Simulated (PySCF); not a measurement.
# C₃H₈BN: core binding energies at several levels of theory, part 2 of 3

PySCF 2.14.0. Atoms count from 0. The steps go on from the part before.

### Step 6. Core-electron binding energies: PBE, X2C

What the job is given:

```
{"job": {"kind": "xps", "xc": "PBE"}, "charge": 0, "multiplicity": 1}
B      1.589037     0.612909     0.486666
N      0.558169    -0.271586     0.241577
C      0.099413    -1.430186    -0.440365
C     -0.807921    -0.616789     0.435772
C     -1.878334     0.268785    -0.138594
H      2.664973     0.414290    -0.029767
H      1.381743     1.558613     1.213672
H      0.455877    -2.404046    -0.082861
H     -0.024615    -1.358460    -1.527939
H     -1.041426    -1.049245     1.419210
H     -2.056698     1.136368     0.515008
H     -1.581001     0.644751    -1.128633
H     -2.827111    -0.279661    -0.241495
```

Level: delta-SCF UKS PBE, pcX-2 on the ionised atom, pcseg-1 elsewhere, spin-free X2C.

Standard output:

```text
ground state, core basis on atom 0 (B), 141 functions
  cycle   1  E = -198.44483888  |g| = 4.02e-01
  cycle   2  E = -198.41334119  |g| = 5.33e-01
  cycle   3  E = -198.49304822  |g| = 1.03e-01
  cycle   4  E = -198.49509178  |g| = 4.51e-02
  cycle   5  E = -198.49553316  |g| = 9.15e-03
  cycle   6  E = -198.49555192  |g| = 2.77e-03
  cycle   7  E = -198.49555295  |g| = 7.81e-04
  cycle   8  E = -198.49555389  |g| = 1.71e-04
  E(ground) = -198.49584791 Eh
hole in B 1s of atom 0
  cycle   1  E = -190.92979678  |g| = 1.18e+00
  cycle   2  E = -189.47132879  |g| = 1.89e+00
  cycle   3  E = -191.21617478  |g| = 4.70e-01
  cycle   4  E = -191.29077703  |g| = 3.44e-01
  cycle   5  E = -191.34325832  |g| = 1.56e-01
  cycle   6  E = -191.35234306  |g| = 5.89e-02
  cycle   7  E = -191.35400831  |g| = 7.53e-03
  cycle   8  E = -191.35404475  |g| = 6.55e-03
  cycle   9  E = -191.35407784  |g| = 2.00e-03
  cycle  10  E = -191.35408910  |g| = 1.03e-03
  cycle  11  E = -191.35409068  |g| = 4.92e-04
  E(ion) = -191.35445523 Eh   <S^2> = 0.7953   hole on atom = 1.000   binding energy = 194.327 eV
ground state, core basis on atom 1 (N), 141 functions
  cycle   1  E = -198.51269816  |g| = 9.31e-02
  cycle   2  E = -198.51211395  |g| = 5.98e-02
  cycle   3  E = -198.51174240  |g| = 7.38e-02
  cycle   4  E = -198.51286837  |g| = 6.22e-03
  cycle   5  E = -198.51288154  |g| = 9.91e-04
  cycle   6  E = -198.51288122  |g| = 3.23e-04
  E(ground) = -198.51312130 Eh
hole in N 1s of atom 1
  cycle   1  E = -182.94483053  |g| = 1.90e+00
  cycle   2  E = -181.62024201  |g| = 2.53e+00
  cycle   3  E = -183.57714969  |g| = 4.57e-01
  cycle   4  E = -183.64207099  |g| = 1.79e-01
  cycle   5  E = -183.65443418  |g| = 6.62e-02
  cycle   6  E = -183.65643441  |g| = 7.52e-03
  cycle   7  E = -183.65645435  |g| = 4.01e-03
  cycle   8  E = -183.65646217  |g| = 7.74e-04
  cycle   9  E = -183.65646252  |g| = 2.04e-04
  E(ion) = -183.65672541 Eh   <S^2> = 0.7600   hole on atom = 1.000   binding energy = 404.263 eV
ground state, core basis on atom 2 (C), 141 functions
  cycle   1  E = -198.50240405  |g| = 7.86e-02
  cycle   2  E = -198.50163050  |g| = 6.91e-02
  cycle   3  E = -198.50199945  |g| = 5.41e-02
  cycle   4  E = -198.50260341  |g| = 1.09e-02
  cycle   5  E = -198.50263315  |g| = 1.03e-03
  cycle   6  E = -198.50263370  |g| = 2.21e-04
  E(ground) = -198.50295546 Eh
hole in C 1s of atom 2
  cycle   1  E = -187.25345510  |g| = 1.53e+00
  cycle   2  E = -185.35896644  |g| = 2.49e+00
  cycle   3  E = -187.64822194  |g| = 5.68e-01
  cycle   4  E = -187.71134197  |g| = 4.87e-01
  cycle   5  E = -187.80758384  |g| = 1.19e-01
  cycle   6  E = -187.81378960  |g| = 3.48e-02
  cycle   7  E = -187.81444117  |g| = 9.44e-03
  cycle   8  E = -187.81447898  |g| = 3.18e-03
  cycle   9  E = -187.81448449  |g| = 4.08e-04
  E(ion) = -187.81474960 Eh   <S^2> = 0.7616   hole on atom = 1.000   binding energy = 290.841 eV
ground state, core basis on atom 3 (C), 141 functions
  cycle   1  E = -198.50332288  |g| = 7.44e-02
  cycle   2  E = -198.50312031  |g| = 3.63e-02
  cycle   3  E = -198.50303868  |g| = 4.04e-02
  cycle   4  E = -198.50342759  |g| = 1.89e-03
  cycle   5  E = -198.50342829  |g| = 4.78e-04
  E(ground) = -198.50353151 Eh
hole in C 1s of atom 3
  cycle   1  E = -187.24567077  |g| = 1.53e+00
  cycle   2  E = -185.22870624  |g| = 2.58e+00
  cycle   3  E = -187.65715248  |g| = 5.47e-01
  cycle   4  E = -187.71042610  |g| = 4.77e-01
  cycle   5  E = -187.80190147  |g| = 1.22e-01
  cycle   6  E = -187.80833474  |g| = 3.21e-02
  cycle   7  E = -187.80890943  |g| = 7.97e-03
  cycle   8  E = -187.80893754  |g| = 2.83e-03
  cycle   9  E = -187.80894194  |g| = 4.76e-04
  E(ion) = -187.80906968 Eh   <S^2> = 0.7619   hole on atom = 1.000   binding energy = 291.011 eV
ground state, core basis on atom 4 (C), 141 functions
  cycle   1  E = -198.50046117  |g| = 7.31e-02
  cycle   2  E = -198.50034683  |g| = 2.81e-02
  cycle   3  E = -198.50017962  |g| = 3.80e-02
  cycle   4  E = -198.50051433  |g| = 8.27e-03
  cycle   5  E = -198.50053025  |g| = 5.62e-04
  cycle   6  E = -198.50053031  |g| = 2.55e-04
  E(ground) = -198.50059464 Eh
hole in C 1s of atom 4
  cycle   1  E = -187.28730601  |g| = 1.52e+00
  cycle   2  E = -186.28699838  |g| = 2.04e+00
  cycle   3  E = -187.76522802  |g| = 4.00e-01
  cycle   4  E = -187.79247884  |g| = 3.17e-01
  cycle   5  E = -187.83580503  |g| = 6.48e-02
  cycle   6  E = -187.83720606  |g| = 3.08e-02
  cycle   7  E = -187.83765347  |g| = 4.42e-03
  cycle   8  E = -187.83766204  |g| = 1.36e-03
  cycle   9  E = -187.83766361  |g| = 2.89e-04
  E(ion) = -187.83771247 Eh   <S^2> = 0.7603   hole on atom = 1.000   binding energy = 290.152 eV
```

Run time: 36 s. Hardware: 1 thread of Arm Neoverse N1, shared host; peak memory 0.51 GiB.

The holes in one table. −ε is the ground-state orbital energy:

```
     hole  stands for                                      environment  ΔSCF (eV)  −ε (eV)   ⟨S²⟩
B1s on B0          B0                           boron bonded to N, 2 H     194.33    176.5  0.795
N1s on N1          N1  nitrogen bonded to 2 C, B, in a 3-membered ring     404.26    381.2  0.760
C1s on C2          C2                            aziridine ring carbon     290.84    270.2  0.762
C1s on C3          C3                            aziridine ring carbon     291.01    270.5  0.762
C1s on C4          C4                                    methyl carbon     290.15    269.2  0.760
```

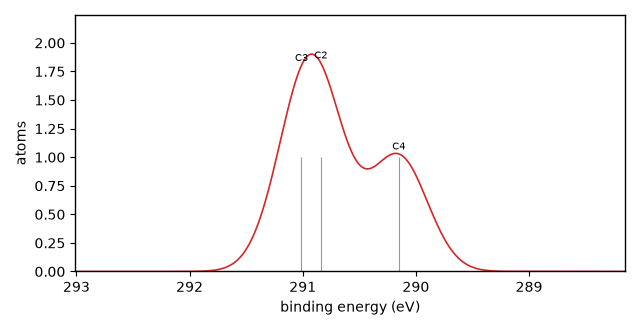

The C1s photoelectron lines, weighted by the number of atoms. Lines are broadened to a width of 0.60 eV (Gaussian).

### Step 7. Core-electron binding energies: HF, X2C

The job, as its differences from that of step 6:

```diff
@@ -1,2 +1,2 @@
-{"job": {"kind": "xps", "xc": "PBE"}, "charge": 0, "multiplicity": 1}
+{"job": {"kind": "xps", "xc": "HF"}, "charge": 0, "multiplicity": 1}
 B      1.589037     0.612909     0.486666
```

Level: delta-SCF UKS HF, pcX-2 on the ionised atom, pcseg-1 elsewhere, spin-free X2C.

Standard output:

```text
ground state, core basis on atom 0 (B), 141 functions
  cycle   1  E = -197.34673492  |g| = 4.26e-01
  cycle   2  E = -197.40533989  |g| = 1.66e-01
  cycle   3  E = -197.41236972  |g| = 5.68e-02
  cycle   4  E = -197.41347629  |g| = 7.41e-03
  cycle   5  E = -197.41349538  |g| = 2.68e-03
  cycle   6  E = -197.41349858  |g| = 1.11e-03
  cycle   7  E = -197.41349919  |g| = 3.19e-04
  E(ground) = -197.41349919 Eh
hole in B 1s of atom 0
  cycle   1  E = -189.82532316  |g| = 1.15e+00
  cycle   2  E = -190.11776782  |g| = 5.10e-01
  cycle   3  E = -190.22110525  |g| = 1.49e-01
  cycle   4  E = -190.23115654  |g| = 4.87e-02
  cycle   5  E = -190.23268797  |g| = 1.98e-02
  cycle   6  E = -190.23363653  |g| = 1.83e-02
  cycle   7  E = -190.23473529  |g| = 1.80e-02
  cycle   8  E = -190.23502951  |g| = 1.81e-02
  cycle   9  E = -190.23102119  |g| = 1.60e-02
  cycle  10  E = -190.22666821  |g| = 2.16e-02
[... 30 cycles left out ...]
  cycle  41  E = -190.22876295  |g| = 2.02e-02
  cycle  42  E = -190.22783365  |g| = 2.21e-02
  cycle  43  E = -190.22088147  |g| = 3.07e-02
  cycle  44  E = -190.22629567  |g| = 1.44e-02
  cycle  45  E = -190.22488160  |g| = 1.60e-02
  cycle  46  E = -190.22691301  |g| = 1.45e-02
  cycle  47  E = -190.22722932  |g| = 1.48e-02
  cycle  48  E = -190.22720382  |g| = 1.48e-02
  cycle  49  E = -190.22724909  |g| = 1.48e-02
  cycle  50  E = -190.22699370  |g| = 1.42e-02
hole again with damping 0.5
  cycle   1  E = -189.82532316  |g| = 1.15e+00
  cycle   2  E = -190.11776782  |g| = 5.10e-01
  cycle   3  E = -190.22729033  |g| = 9.15e-02
  cycle   4  E = -190.23072135  |g| = 4.38e-02
  cycle   5  E = -190.23168046  |g| = 2.90e-02
  cycle   6  E = -190.23280128  |g| = 1.96e-02
  cycle   7  E = -190.23379496  |g| = 1.82e-02
  cycle   8  E = -190.23518837  |g| = 1.81e-02
  cycle   9  E = -190.23465306  |g| = 1.79e-02
  cycle  10  E = -190.23105901  |g| = 1.53e-02
[... 60 cycles left out ...]
  cycle  71  E = -190.23192212  |g| = 6.07e-02
  cycle  72  E = -190.23157102  |g| = 5.79e-02
  cycle  73  E = -190.23343022  |g| = 6.10e-02
  cycle  74  E = -190.23306891  |g| = 6.69e-02
  cycle  75  E = -190.23020517  |g| = 3.56e-02
  cycle  76  E = -190.22957323  |g| = 3.32e-02
  cycle  77  E = -190.22979260  |g| = 3.55e-02
  cycle  78  E = -190.22939580  |g| = 3.28e-02
  cycle  79  E = -190.23327591  |g| = 5.29e-02
  cycle  80  E = -190.22835665  |g| = 1.87e-02
hole again, all orbitals by overlap
  cycle   1  E = -189.82532316  |g| = 1.15e+00
  cycle   2  E = -190.11776782  |g| = 5.10e-01
  cycle   3  E = -190.22729033  |g| = 9.15e-02
  cycle   4  E = -190.23072135  |g| = 4.38e-02
  cycle   5  E = -190.23168046  |g| = 2.90e-02
  cycle   6  E = -190.23280128  |g| = 1.96e-02
  cycle   7  E = -190.23379496  |g| = 1.82e-02
  cycle   8  E = -190.23518837  |g| = 1.81e-02
  cycle   9  E = -190.23465306  |g| = 1.79e-02
  cycle  10  E = -190.23105901  |g| = 1.53e-02
[... 60 cycles left out ...]
  cycle  71  E = -190.23192212  |g| = 6.07e-02
  cycle  72  E = -190.23157102  |g| = 5.79e-02
  cycle  73  E = -190.23343022  |g| = 6.10e-02
  cycle  74  E = -190.23306891  |g| = 6.69e-02
  cycle  75  E = -190.23020517  |g| = 3.56e-02
  cycle  76  E = -190.22957323  |g| = 3.32e-02
  cycle  77  E = -190.22979260  |g| = 3.55e-02
  cycle  78  E = -190.22939580  |g| = 3.28e-02
  cycle  79  E = -190.23327591  |g| = 5.29e-02
  cycle  80  E = -190.22835665  |g| = 1.87e-02
  E(ion) = -190.22835665 Eh   <S^2> = 0.9749   hole on atom = 1.000   binding energy = 195.518 eV
ground state, core basis on atom 1 (N), 141 functions
  cycle   1  E = -197.43472232  |g| = 3.26e-02
  cycle   2  E = -197.43482899  |g| = 7.34e-03
  cycle   3  E = -197.43483773  |g| = 4.42e-03
  cycle   4  E = -197.43484161  |g| = 3.45e-04
  E(ground) = -197.43484161 Eh
hole in N 1s of atom 1
  cycle   1  E = -181.86666641  |g| = 1.86e+00
  cycle   2  E = -182.24072798  |g| = 1.11e+00
  cycle   3  E = -182.57449810  |g| = 1.24e-01
  cycle   4  E = -182.58039008  |g| = 2.51e-02
  cycle   5  E = -182.58100869  |g| = 1.35e-02
  cycle   6  E = -182.58127528  |g| = 6.62e-03
  cycle   7  E = -182.58135719  |g| = 2.45e-03
  cycle   8  E = -182.58136875  |g| = 7.49e-04
  cycle   9  E = -182.58136964  |g| = 2.74e-04
  E(ion) = -182.58136964 Eh   <S^2> = 0.7809   hole on atom = 1.000   binding energy = 404.184 eV
ground state, core basis on atom 2 (C), 141 functions
  cycle   1  E = -197.42233176  |g| = 3.16e-02
  cycle   2  E = -197.42244119  |g| = 1.18e-02
  cycle   3  E = -197.42246719  |g| = 4.40e-03
  cycle   4  E = -197.42247138  |g| = 4.80e-04
  E(ground) = -197.42247138 Eh
hole in C 1s of atom 2
  cycle   1  E = -186.14963396  |g| = 1.50e+00
  cycle   2  E = -186.48027537  |g| = 8.27e-01
  cycle   3  E = -186.70310935  |g| = 1.21e-01
  cycle   4  E = -186.70957540  |g| = 2.77e-02
  cycle   5  E = -186.71028449  |g| = 1.74e-02
  cycle   6  E = -186.71074707  |g| = 1.07e-02
  cycle   7  E = -186.71105175  |g| = 4.49e-03
  cycle   8  E = -186.71110798  |g| = 1.56e-03
  cycle   9  E = -186.71111308  |g| = 6.09e-04
  cycle  10  E = -186.71111377  |g| = 2.86e-04
  E(ion) = -186.71111377 Eh   <S^2> = 0.7948   hole on atom = 1.000   binding energy = 291.471 eV
ground state, core basis on atom 3 (C), 141 functions
  cycle   1  E = -197.42432818  |g| = 2.97e-02
  cycle   2  E = -197.42443268  |g| = 6.37e-03
  cycle   3  E = -197.42444085  |g| = 2.81e-03
  cycle   4  E = -197.42444277  |g| = 3.28e-04
  E(ground) = -197.42444277 Eh
hole in C 1s of atom 3
  cycle   1  E = -186.14484380  |g| = 1.50e+00
  cycle   2  E = -186.45200755  |g| = 8.71e-01
  cycle   3  E = -186.70107437  |g| = 1.30e-01
  cycle   4  E = -186.70855077  |g| = 2.85e-02
  cycle   5  E = -186.70930896  |g| = 1.79e-02
  cycle   6  E = -186.70976415  |g| = 1.13e-02
  cycle   7  E = -186.71011978  |g| = 4.72e-03
  cycle   8  E = -186.71018840  |g| = 1.53e-03
  cycle   9  E = -186.71019350  |g| = 6.61e-04
  cycle  10  E = -186.71019429  |g| = 3.05e-04
  E(ion) = -186.71019429 Eh   <S^2> = 0.7976   hole on atom = 1.000   binding energy = 291.550 eV
ground state, core basis on atom 4 (C), 141 functions
  cycle   1  E = -197.41883043  |g| = 2.50e-02
  cycle   2  E = -197.41889279  |g| = 5.95e-03
  cycle   3  E = -197.41890013  |g| = 2.70e-03
  cycle   4  E = -197.41890193  |g| = 3.98e-04
  E(ground) = -197.41890193 Eh
hole in C 1s of atom 4
  cycle   1  E = -186.18504818  |g| = 1.49e+00
  cycle   2  E = -186.54960581  |g| = 7.38e-01
  cycle   3  E = -186.72744386  |g| = 1.03e-01
  cycle   4  E = -186.73184896  |g| = 2.54e-02
  cycle   5  E = -186.73237734  |g| = 1.61e-02
  cycle   6  E = -186.73280165  |g| = 8.44e-03
  cycle   7  E = -186.73297892  |g| = 2.77e-03
  cycle   8  E = -186.73299400  |g| = 1.02e-03
  cycle   9  E = -186.73299563  |g| = 3.36e-04
  E(ion) = -186.73299563 Eh   <S^2> = 0.7849   hole on atom = 1.000   binding energy = 290.778 eV
```

Wall time 92 s (1 thread of Arm Neoverse N1, shared host); peak memory 0.47 GiB.

**What went wrong.** The run did not converge. Numbers from the part that failed are no properties of the molecule.

### Step 8. Core holes by ΔSCF: SCAN, X2C

The job, as its differences from that of step 7:

```diff
@@ -1,2 +1,2 @@
-{"job": {"kind": "xps", "xc": "HF"}, "charge": 0, "multiplicity": 1}
+{"job": {"kind": "xps", "basis": "pcX-1"}, "charge": 0, "multiplicity": 1}
 B      1.589037     0.612909     0.486666
```

With the program's defaults for keys left out, this is: delta-SCF UKS SCAN, pcX-1 on the ionised atom, pcseg-1 elsewhere, spin-free X2C.

Standard output:

```text
ground state, core basis on atom 0 (B), 120 functions
  cycle   1  E = -198.60281623  |g| = 3.82e-01
  cycle   2  E = -198.59086993  |g| = 4.44e-01
  cycle   3  E = -198.64399690  |g| = 9.85e-02
  cycle   4  E = -198.64605233  |g| = 3.24e-02
  cycle   5  E = -198.64628357  |g| = 7.53e-03
  cycle   6  E = -198.64629728  |g| = 2.68e-03
  cycle   7  E = -198.64629923  |g| = 7.12e-04
  cycle   8  E = -198.64629867  |g| = 2.46e-04
  E(ground) = -198.65859715 Eh
hole in B 1s of atom 0
  cycle   1  E = -191.06335468  |g| = 1.16e+00
  cycle   2  E = -190.01843628  |g| = 1.66e+00
  cycle   3  E = -191.33844530  |g| = 4.62e-01
  cycle   4  E = -191.41531278  |g| = 3.39e-01
  cycle   5  E = -191.46840312  |g| = 1.15e-01
  cycle   6  E = -191.47425550  |g| = 3.68e-02
  cycle   7  E = -191.47537261  |g| = 1.43e-02
  cycle   8  E = -191.47590218  |g| = 1.23e-02
  cycle   9  E = -191.47619525  |g| = 9.68e-03
  cycle  10  E = -191.47653528  |g| = 4.64e-03
  cycle  11  E = -191.47660701  |g| = 2.44e-03
  cycle  12  E = -191.47661924  |g| = 1.41e-03
  cycle  13  E = -191.47662167  |g| = 5.32e-04
  cycle  14  E = -191.47662192  |g| = 1.43e-04
  E(ion) = -191.48878644 Eh   <S^2> = 0.9238   hole on atom = 1.000   binding energy = 195.100 eV
ground state, core basis on atom 1 (N), 120 functions
  cycle   1  E = -198.64764803  |g| = 3.60e-02
  cycle   2  E = -198.64704571  |g| = 6.23e-02
  cycle   3  E = -198.64784174  |g| = 5.93e-03
  cycle   4  E = -198.64784864  |g| = 2.08e-03
  cycle   5  E = -198.64785106  |g| = 4.20e-04
  E(ground) = -198.65683286 Eh
hole in N 1s of atom 1
  cycle   1  E = -183.05258205  |g| = 1.87e+00
  cycle   2  E = -182.17498080  |g| = 2.22e+00
  cycle   3  E = -183.69288432  |g| = 4.47e-01
  cycle   4  E = -183.75870663  |g| = 1.18e-01
  cycle   5  E = -183.76409807  |g| = 4.37e-02
  cycle   6  E = -183.76502969  |g| = 7.85e-03
  cycle   7  E = -183.76505809  |g| = 3.18e-03
  cycle   8  E = -183.76506379  |g| = 1.42e-03
  cycle   9  E = -183.76506473  |g| = 4.30e-04
  E(ion) = -183.77289170 Eh   <S^2> = 0.7671   hole on atom = 1.000   binding energy = 405.013 eV
ground state, core basis on atom 2 (C), 120 functions
  cycle   1  E = -198.64636256  |g| = 4.38e-02
  cycle   2  E = -198.64561037  |g| = 7.20e-02
  cycle   3  E = -198.64672908  |g| = 8.29e-03
  cycle   4  E = -198.64673848  |g| = 5.26e-03
  cycle   5  E = -198.64674659  |g| = 7.36e-04
  cycle   6  E = -198.64674565  |g| = 1.05e-04
  E(ground) = -198.65732619 Eh
hole in C 1s of atom 2
  cycle   1  E = -187.36416718  |g| = 1.51e+00
  cycle   2  E = -186.15316769  |g| = 2.11e+00
  cycle   3  E = -187.82756661  |g| = 4.54e-01
  cycle   4  E = -187.88827319  |g| = 3.01e-01
  cycle   5  E = -187.92555984  |g| = 9.26e-02
  cycle   6  E = -187.92904560  |g| = 2.11e-02
  cycle   7  E = -187.92930697  |g| = 5.64e-03
  cycle   8  E = -187.92932751  |g| = 3.77e-03
  cycle   9  E = -187.92933725  |g| = 1.29e-03
  cycle  10  E = -187.92933976  |g| = 5.45e-04
  cycle  11  E = -187.92933973  |g| = 2.14e-04
  E(ion) = -187.93875410 Eh   <S^2> = 0.7715   hole on atom = 1.000   binding energy = 291.667 eV
ground state, core basis on atom 3 (C), 120 functions
  cycle   1  E = -198.64696390  |g| = 4.60e-02
  cycle   2  E = -198.64645103  |g| = 6.31e-02
  cycle   3  E = -198.64741706  |g| = 4.82e-03
  cycle   4  E = -198.64742118  |g| = 2.88e-03
  cycle   5  E = -198.64742263  |g| = 8.93e-04
  cycle   6  E = -198.64742268  |g| = 2.56e-04
  E(ground) = -198.65799118 Eh
hole in C 1s of atom 3
  cycle   1  E = -187.35660760  |g| = 1.52e+00
  cycle   2  E = -186.05995898  |g| = 2.19e+00
  cycle   3  E = -187.82925003  |g| = 4.45e-01
  cycle   4  E = -187.88939713  |g| = 2.79e-01
  cycle   5  E = -187.92075913  |g| = 9.80e-02
  cycle   6  E = -187.92466570  |g| = 1.87e-02
  cycle   7  E = -187.92487870  |g| = 5.04e-03
  cycle   8  E = -187.92489877  |g| = 2.88e-03
  cycle   9  E = -187.92490651  |g| = 1.24e-03
  cycle  10  E = -187.92490768  |g| = 4.74e-04
  E(ion) = -187.93436690 Eh   <S^2> = 0.7716   hole on atom = 1.000   binding energy = 291.805 eV
ground state, core basis on atom 4 (C), 120 functions
  cycle   1  E = -198.64625076  |g| = 4.20e-02
  cycle   2  E = -198.64597562  |g| = 5.25e-02
  cycle   3  E = -198.64662531  |g| = 4.65e-03
  cycle   4  E = -198.64662373  |g| = 5.10e-03
  cycle   5  E = -198.64663165  |g| = 6.44e-04
  cycle   6  E = -198.64663103  |g| = 2.04e-04
  E(ground) = -198.65714436 Eh
hole in C 1s of atom 4
  cycle   1  E = -187.40076536  |g| = 1.50e+00
  cycle   2  E = -186.81955481  |g| = 1.74e+00
  cycle   3  E = -187.90232272  |g| = 3.53e-01
  cycle   4  E = -187.93437514  |g| = 2.08e-01
  cycle   5  E = -187.95346458  |g| = 4.95e-02
  cycle   6  E = -187.95433218  |g| = 1.96e-02
  cycle   7  E = -187.95451602  |g| = 3.98e-03
  cycle   8  E = -187.95452696  |g| = 1.67e-03
  cycle   9  E = -187.95452947  |g| = 6.48e-04
  cycle  10  E = -187.95453027  |g| = 2.66e-04
  E(ion) = -187.96431901 Eh   <S^2> = 0.7671   hole on atom = 1.000   binding energy = 290.967 eV
```

Run time: 49 s. Hardware: 1 thread of Arm Neoverse N1, shared host; peak memory 0.47 GiB.

Binding energies by hole, beside the orbital energy of the ground state; the difference holds orbital relaxation and, for a density functional, its self-interaction error:

```
     hole  stands for                                      environment          ΔSCF (eV)  −ε (eV)   ⟨S²⟩
B1s on B0          B0                           boron bonded to N, 2 H  195.10 (doubtful)    179.4  0.924
N1s on N1          N1  nitrogen bonded to 2 C, B, in a 3-membered ring             405.01    386.2  0.767
C1s on C2          C2                            aziridine ring carbon             291.67    274.7  0.772
C1s on C3          C3                            aziridine ring carbon             291.80    274.9  0.772
C1s on C4          C4                                    methyl carbon             290.97    273.7  0.767
```

Doubtful: the ion did not converge, its hole moved, or its ⟨S²⟩ is well above 0.75.

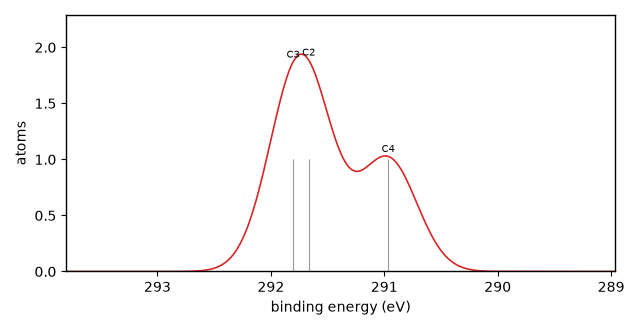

The C1s photoelectron lines, weighted by the number of atoms. Lines are broadened to a width of 0.60 eV (Gaussian).

[end of part 2 of 3]
